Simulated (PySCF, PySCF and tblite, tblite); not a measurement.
# piperazine (C₄H₁₀N₂): a scan of pyramidal angle, part 4 of 4

PySCF and tblite. Atoms count from 0. The steps go on from the part before.

### Step 17. Couplings, coordinate held at 25.8: B3LYP/pcJ-1+6-31G*

What the job is given:

```
{"job": {"kind": "j", "xc": "B3LYP", "basis": {"default": "6-31G*", "H": "pcJ-1", "N": "pcJ-1"}, "nuclei": ["H", "N"], "every": 2, "pop": false}, "charge": 0, "multiplicity": 1}
C      1.246161     0.742399     0.091201
C      1.156605    -0.781224    -0.071278
N     -0.067570    -1.228743     0.547544
C     -1.254338    -0.617924    -0.000519
C     -1.128471     0.903253     0.160640
N      0.083013     1.426178    -0.445295
H      2.139439     1.124554    -0.407074
H      1.302063     0.982692     1.156000
H      1.195976    -1.028269    -1.152572
H      2.002857    -1.264188     0.420555
H     -0.130389    -2.224293     0.702303
H     -2.127743    -0.984455     0.541678
H     -1.389876    -0.853409    -1.076511
H     -1.989632     1.404144    -0.286435
H     -1.089497     1.144576     1.225950
H      0.043640     1.278763    -1.451913
```

The log of the run:

```text
coarse grid: 12672 points
cycle   1  E = -267.9115584362  dE =  6.857e-01  |g| = 4.618e-01  |ddm| = 3.190e+00
cycle   2  E = -267.8813106774  dE =  3.025e-02  |g| = 6.053e-01  |ddm| = 1.079e+00
cycle   3  E = -267.9644624913  dE = -8.315e-02  |g| = 6.832e-02  |ddm| = 6.171e-01
cycle   4  E = -267.9652630981  dE = -8.006e-04  |g| = 2.212e-02  |ddm| = 6.413e-02
cycle   5  E = -267.9653516222  dE = -8.852e-05  |g| = 9.329e-03  |ddm| = 2.143e-02
cycle   6  E = -267.9653697462  dE = -1.812e-05  |g| = 7.097e-04  |ddm| = 7.542e-03
cycle   7  E = -267.9653698690  dE = -1.229e-07  |g| = 1.985e-04  |ddm| = 1.085e-03
final grid: 120536 points
cycle   8  E = -267.9472077808  dE = -5.051e-05  |g| = 6.785e-03  |ddm| = 2.140e-02
cycle   9  E = -267.9472003004  dE =  7.480e-06  |g| = 8.808e-03  |ddm| = 1.448e-02
cycle  10  E = -267.9472193905  dE = -1.909e-05  |g| = 6.276e-04  |ddm| = 8.221e-03
cycle  11  E = -267.9472194471  dE = -5.659e-08  |g| = 3.233e-04  |ddm| = 6.854e-04
cycle  12  E = -267.9472194670  dE = -1.989e-08  |g| = 6.926e-05  |ddm| = 2.482e-04
cycle  13  E = -267.9472194679  dE = -9.372e-10  |g| = 3.266e-06  |ddm| = 6.392e-05
converged SCF energy = -267.9472194679

Indirect spin-spin couplings (Hz)
  i      j    bonds     total        FC       PSO       DSO        SD
  2 N    5 N    3      0.686     0.720    -0.030    -0.000    -0.004
  2 N    6 H    3     -5.785    -5.895    -0.063     0.180    -0.006
  2 N    7 H    3     -1.140    -1.143     0.051    -0.048     0.000
  2 N    8 H    2      0.782     0.829    -0.134     0.065     0.022
  2 N    9 H    2     -0.877    -0.853    -0.070     0.040     0.006
  2 N   10 H    1    -81.810   -78.171    -2.924    -0.406    -0.309
  2 N   11 H    2     -0.877    -0.854    -0.070     0.040     0.006
  2 N   12 H    2      0.781     0.829    -0.134     0.065     0.022
  2 N   13 H    3     -5.780    -5.891    -0.063     0.180    -0.006
  2 N   14 H    3     -1.139    -1.142     0.051    -0.048     0.000
  5 N    6 H    2     -2.611    -2.581    -0.083     0.042     0.011
  5 N    7 H    2     -3.017    -2.934    -0.103     0.017     0.003
  5 N    8 H    3     -1.144    -1.114    -0.045     0.005     0.010
  5 N    9 H    3     -1.438    -1.591    -0.019     0.188    -0.016
  5 N   10 H    4     -0.725    -0.791    -0.168     0.222     0.012
  5 N   11 H    3     -1.440    -1.593    -0.019     0.188    -0.016
  5 N   12 H    3     -1.143    -1.113    -0.045     0.005     0.010
  5 N   13 H    2     -2.611    -2.580    -0.083     0.042     0.011
  5 N   14 H    2     -3.021    -2.938    -0.103     0.017     0.003
  5 N   15 H    1    -66.426   -62.801    -3.014    -0.408    -0.201
  6 H    7 H    2    -14.019   -13.458     1.537    -2.098         -
  6 H    8 H    3      2.603     2.642     0.022    -0.060         -
  6 H    9 H    3      1.710     1.890     0.246    -0.426         -
  6 H   10 H    4      2.036     2.435     1.767    -2.166         -
  6 H   11 H    5      0.209     0.742     1.372    -1.905         -
  6 H   12 H    5     -0.415    -0.073     0.869    -1.211         -
  6 H   13 H    4      0.528     0.918     1.566    -1.956         -
  6 H   14 H    4     -0.382     0.073     1.244    -1.699         -
  6 H   15 H    3      2.975     2.962     0.289    -0.277         -
  7 H    8 H    3     10.317    11.236     1.746    -2.665         -
  7 H    9 H    3      3.139     3.189     0.033    -0.084         -
  7 H   10 H    4     -0.640    -0.486     1.574    -1.728         -
  7 H   11 H    5     -0.343    -0.015     0.811    -1.139         -
  7 H   12 H    5     -0.492    -0.032     1.233    -1.693         -
  7 H   13 H    4     -0.382     0.073     1.244    -1.699         -
  7 H   15 H    3     14.256    14.751     3.029    -3.524         -
  8 H    9 H    2    -11.574   -11.097     1.505    -1.982         -
  8 H   10 H    3     -0.337    -0.136     1.094    -1.294         -
  8 H   11 H    4     -1.098    -0.638     1.257    -1.717         -
  8 H   12 H    4      0.586     0.260    -1.040     1.366         -
  8 H   13 H    5     -0.414    -0.073     0.869    -1.210         -
  8 H   14 H    5     -0.491    -0.032     1.233    -1.692         -
  9 H   10 H    3      4.917     4.919     0.338    -0.340         -
  9 H   11 H    4      0.420     0.808     1.529    -1.916         -
  9 H   12 H    4     -1.098    -0.638     1.257    -1.717         -
  9 H   13 H    5      0.210     0.743     1.372    -1.905         -
  9 H   14 H    5     -0.343    -0.014     0.811    -1.139         -
  9 H   15 H    4     -1.128    -0.622     1.231    -1.737         -
 10 H   11 H    3      4.915     4.917     0.339    -0.340         -
 10 H   12 H    3     -0.336    -0.135     1.093    -1.294         -
 10 H   13 H    4      2.034     2.432     1.767    -2.165         -
 10 H   14 H    4     -0.641    -0.487     1.574    -1.728         -
 11 H   12 H    2    -11.598   -11.121     1.505    -1.981         -
 11 H   13 H    3      1.707     1.887     0.246    -0.426         -
 11 H   14 H    3      3.141     3.191     0.033    -0.083         -
 11 H   15 H    4     -1.127    -0.621     1.231    -1.738         -
 12 H   13 H    3      2.606     2.644     0.022    -0.060         -
 12 H   14 H    3     10.317    11.236     1.746    -2.665         -
 13 H   14 H    2    -14.013   -13.452     1.537    -2.098         -
 13 H   15 H    3      2.975     2.963     0.289    -0.277         -
 14 H   15 H    3     14.261    14.756     3.029    -3.524         -
```

Run time: 53 s. Hardware: 1 thread of Arm Neoverse N1, shared host; peak memory 0.93 GiB.

In short: HOMO -5.54 eV, LUMO 1.21 eV; dipole 1.85 D.

### Step 18. Couplings, coordinate held at -26.2: B3LYP/pcJ-1+6-31G*

What the job is given:

```
{"job": {"kind": "j", "xc": "B3LYP", "basis": {"default": "6-31G*", "H": "pcJ-1", "N": "pcJ-1"}, "nuclei": ["H", "N"], "every": 2, "pop": false}, "charge": 0, "multiplicity": 1}
C      1.256966     0.690591     0.108431
C      1.150704    -0.820611    -0.171839
N     -0.082265    -1.367209     0.345085
C     -1.257380    -0.657320    -0.103667
C     -1.142981     0.853067     0.177585
N      0.086043     1.416891    -0.365162
H      2.143215     1.113790    -0.369188
H      1.330056     0.860248     1.187671
H      1.153181    -0.985885    -1.256608
H      1.993142    -1.358980     0.264937
H     -0.069916    -1.594850     1.327651
H     -2.138744    -1.079220     0.381560
H     -1.342750    -0.815862    -1.186119
H     -1.990117     1.394247    -0.249253
H     -1.130204     1.025785     1.258811
H      0.053245     1.360806    -1.380274
```

The log of the run:

```text
coarse grid: 12672 points
cycle   1  E = -267.9103220489  dE =  6.681e-01  |g| = 4.586e-01  |ddm| = 3.188e+00
cycle   2  E = -267.8886169597  dE =  2.171e-02  |g| = 5.729e-01  |ddm| = 1.113e+00
cycle   3  E = -267.9624466690  dE = -7.383e-02  |g| = 7.571e-02  |ddm| = 6.076e-01
cycle   4  E = -267.9634577782  dE = -1.011e-03  |g| = 2.157e-02  |ddm| = 7.079e-02
cycle   5  E = -267.9635384510  dE = -8.067e-05  |g| = 1.015e-02  |ddm| = 2.183e-02
cycle   6  E = -267.9635604793  dE = -2.203e-05  |g| = 4.806e-04  |ddm| = 8.365e-03
cycle   7  E = -267.9635605299  dE = -5.055e-08  |g| = 1.447e-04  |ddm| = 5.416e-04
final grid: 120536 points
cycle   8  E = -267.9455637431  dE = -5.608e-05  |g| = 6.496e-03  |ddm| = 2.636e-02
cycle   9  E = -267.9455585555  dE =  5.188e-06  |g| = 7.962e-03  |ddm| = 1.397e-02
cycle  10  E = -267.9455744325  dE = -1.588e-05  |g| = 5.587e-04  |ddm| = 7.601e-03
cycle  11  E = -267.9455744841  dE = -5.156e-08  |g| = 2.343e-04  |ddm| = 6.632e-04
cycle  12  E = -267.9455744936  dE = -9.536e-09  |g| = 9.083e-05  |ddm| = 2.047e-04
cycle  13  E = -267.9455744952  dE = -1.584e-09  |g| = 3.303e-06  |ddm| = 7.255e-05
cycle  14  E = -267.9455744952  dE = -1.933e-12  |g| = 2.221e-06  |ddm| = 6.890e-06
converged SCF energy = -267.9455744952

Indirect spin-spin couplings (Hz)
  i      j    bonds     total        FC       PSO       DSO        SD
  2 N    5 N    3     -0.356    -0.318    -0.026    -0.002    -0.010
  2 N    6 H    3     -1.623    -1.776    -0.018     0.184    -0.014
  2 N    7 H    3     -0.759    -0.745    -0.008    -0.003    -0.003
  2 N    8 H    2     -3.230    -3.147    -0.106     0.013     0.010
  2 N    9 H    2     -1.122    -1.058    -0.112     0.044     0.003
  2 N   10 H    1    -82.091   -78.303    -3.009    -0.421    -0.358
  2 N   11 H    2     -1.124    -1.060    -0.111     0.044     0.003
  2 N   12 H    2     -3.226    -3.143    -0.106     0.013     0.010
  2 N   13 H    3     -1.621    -1.774    -0.018     0.184    -0.014
  2 N   14 H    3     -0.762    -0.748    -0.008    -0.003    -0.003
  5 N    6 H    2     -2.851    -2.811    -0.093     0.040     0.013
  5 N    7 H    2     -3.107    -3.012    -0.109     0.016    -0.002
  5 N    8 H    3     -1.003    -0.979    -0.040     0.003     0.013
  5 N    9 H    3     -0.825    -0.981    -0.014     0.187    -0.017
  5 N   11 H    3     -0.825    -0.981    -0.014     0.187    -0.017
  5 N   12 H    3     -1.008    -0.983    -0.040     0.002     0.013
  5 N   13 H    2     -2.857    -2.817    -0.093     0.040     0.013
  5 N   14 H    2     -3.105    -3.009    -0.109     0.016    -0.002
  5 N   15 H    1    -66.437   -62.784    -3.031    -0.406    -0.216
  6 H    7 H    2    -14.276   -13.752     1.528    -2.053         -
  6 H    8 H    3      2.793     2.845     0.076    -0.128         -
  6 H    9 H    3      0.931     1.120     0.290    -0.479         -
  6 H   10 H    4     -1.077    -0.593     1.376    -1.859         -
  6 H   11 H    5      0.734     1.266     1.356    -1.888         -
  6 H   12 H    5     -0.364    -0.026     0.838    -1.176         -
  6 H   14 H    4     -0.461    -0.019     1.252    -1.694         -
  6 H   15 H    3      3.096     3.061     0.245    -0.209         -
  7 H    8 H    3     11.164    12.101     1.741    -2.678         -
  7 H    9 H    3      3.044     3.107     0.091    -0.155         -
  7 H   11 H    5     -0.345    -0.006     0.820    -1.160         -
  7 H   12 H    5     -0.488    -0.017     1.212    -1.682         -
  7 H   13 H    4     -0.461    -0.018     1.251    -1.694         -
  7 H   15 H    3     13.781    14.273     3.001    -3.493         -
  8 H    9 H    2    -14.447   -13.913     1.523    -2.057         -
  8 H   10 H    3     12.232    12.655     3.041    -3.464         -
  8 H   11 H    4     -0.390     0.059     1.271    -1.720         -
  8 H   13 H    5     -0.365    -0.026     0.840    -1.179         -
  8 H   14 H    5     -0.488    -0.017     1.212    -1.682         -
  9 H   10 H    3      4.900     4.828     0.213    -0.142         -
  9 H   11 H    4      0.257     0.642     1.534    -1.919         -
  9 H   12 H    4     -0.391     0.058     1.271    -1.720         -
  9 H   13 H    5      0.734     1.267     1.356    -1.888         -
  9 H   14 H    5     -0.344    -0.005     0.819    -1.157         -
  9 H   15 H    4     -1.085    -0.578     1.218    -1.725         -
 10 H   11 H    3      4.893     4.822     0.213    -0.142         -
 10 H   12 H    3     12.235    12.658     3.041    -3.464         -
 10 H   13 H    4     -1.078    -0.595     1.375    -1.858         -
 10 H   15 H    5     -0.331    -0.024     1.839    -2.146         -
 11 H   12 H    2    -14.436   -13.901     1.523    -2.058         -
 11 H   13 H    3      0.937     1.126     0.289    -0.478         -
 11 H   14 H    3      3.030     3.094     0.093    -0.156         -
 11 H   15 H    4     -1.084    -0.577     1.218    -1.725         -
 12 H   13 H    3      2.777     2.830     0.079    -0.132         -
 12 H   14 H    3     11.156    12.092     1.741    -2.678         -
 13 H   14 H    2    -14.272   -13.748     1.528    -2.052         -
 13 H   15 H    3      3.086     3.051     0.249    -0.213         -
 14 H   15 H    3     13.795    14.286     3.001    -3.493         -
```

Run time: 56 s. Hardware: 1 thread of Arm Neoverse N1, shared host; peak memory 0.93 GiB.

In short: HOMO -5.12 eV, LUMO 1.31 eV; dipole 0.53 D.

### Step 19. The scan in numbers

What the job is given:

```
{"job": {"smiles": "C1CNCCN1", "charge": 0, "mult": 1, "motion": "pyramidal angle", "what": "nitrogen in a ring", "atoms": [2], "drives": [{"terms": [["t", [10, 1, 3, 2], 0.3333333333333333], ["t", [1, 3, 10, 2], 0.3333333333333333], ["t", [3, 10, 1, 2], 0.3333333333333333]], "values": [-1.3, -1, -0.7, -0.35, 0, 0.35, 0.7, 1, 1.3], "scaled": true}], "study": "scan", "seed": 712, "jobs": [{"kind": "nmr", "xc": "PBE0", "basis": "pcSseg-1", "every": 1}, {"kind": "j", "xc": "B3LYP", "basis": {"default": "6-31G*", "H": "pcJ-1", "N": "pcJ-1"}, "nuclei": ["H", "N"], "every": 2}], "xc": "PBE0", "basis": "pcSseg-1", "kind": "scan"}, "charge": 0, "multiplicity": 1}
C      1.249632     0.670955     0.116625
C      1.138597    -0.832387    -0.186420
N     -0.086830    -1.411925     0.343952
C     -1.250546    -0.669781    -0.118221
C     -1.139547     0.833490     0.185163
N      0.085808     1.413147    -0.345327
H      2.140707     1.093795    -0.351866
H      1.323043     0.821716     1.199448
H      1.129521    -0.987676    -1.271098
H      1.989305    -1.373912     0.232263
H     -0.055915    -1.381500     1.360125
H     -2.141722    -1.092816     0.349849
H     -1.323820    -0.820417    -1.201077
H     -1.990397     1.375042    -0.233219
H     -1.130190     0.988416     1.269899
H      0.054757     1.382798    -1.361505
```

The log of the run:

```text
coordinate    xTB      DFT (kcal/mol)
    42.20    3.412    2.223
    34.80    1.121    0.000
    25.80    2.028    0.627
    13.60    4.936    3.084
     0.10    6.663    5.042
   -13.60    5.084    4.522
   -26.20    1.535    2.105
   -35.20    0.000    1.065
   -42.40    1.867    2.980
```

Shieldings (ppm) of atoms that vary much, hydrogens weighed ten times:

```
coordinate (°)  DFT energy (kcal/mol)     N2    H10     C3     C1     H8
          42.2                   2.22  204.6  30.63  128.9  129.0  29.34
          34.8                   0.00  208.0  30.81  131.9  131.9  29.21
          25.8                   0.63  217.7  30.81  134.3  134.3  29.04
          13.6                   3.08  232.6  30.76  136.7  136.7  28.83
           0.1                   5.04  243.0  30.64  136.9  136.9  28.77
         -13.6                   4.52  240.5  30.74  135.8  135.8  28.85
         -26.2                   2.10  225.8  31.13  134.4  134.4  29.01
         -35.2                   1.06  210.8  31.47  132.9  133.0  29.16
         -42.4                   2.98  199.8  31.62  131.1  131.1  29.28
```

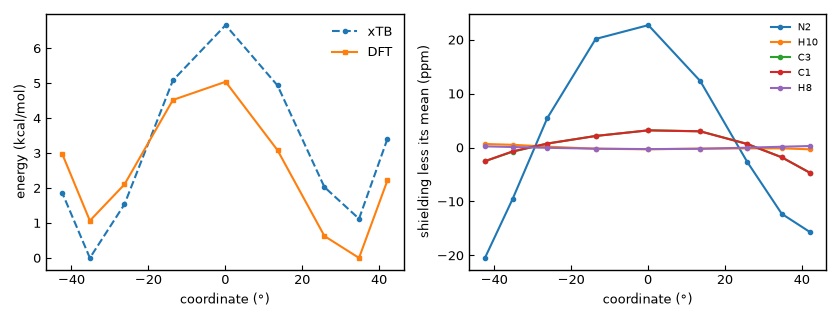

Energy and shieldings along the coordinate.

Couplings (Hz) that vary most:

```
coordinate (°)  N2–H10  H8–H10  H10–H12  H10–H11  H9–H10  N2–H6
          42.2   -57.5     3.1      3.1      3.0     3.0   -5.0
          25.8   -81.8    -0.3     -0.3      4.9     4.9   -5.8
           0.1  -106.2     1.4      1.4      7.8     7.8   -4.4
         -26.2   -82.1    12.2     12.2      4.9     4.9   -1.6
         -42.4   -55.3    13.1     13.1      2.0     2.0   -0.4
```

### Step 20. What came out

What follows sums up all 4 parts.

| quantity | value |
| --- | --- |
| energy range along the scan | DFT 5.04, xTB 6.66 kcal/mol |
| range of σ(N2) | 199.8 to 243.0 ppm |

In words: The coupling N2–H10 swings from -106.2 to -55.3 Hz along the coordinate. The DFT energy changes by 5.04 kcal/mol over the points computed, against kT of 0.59 kcal/mol at 298 K.
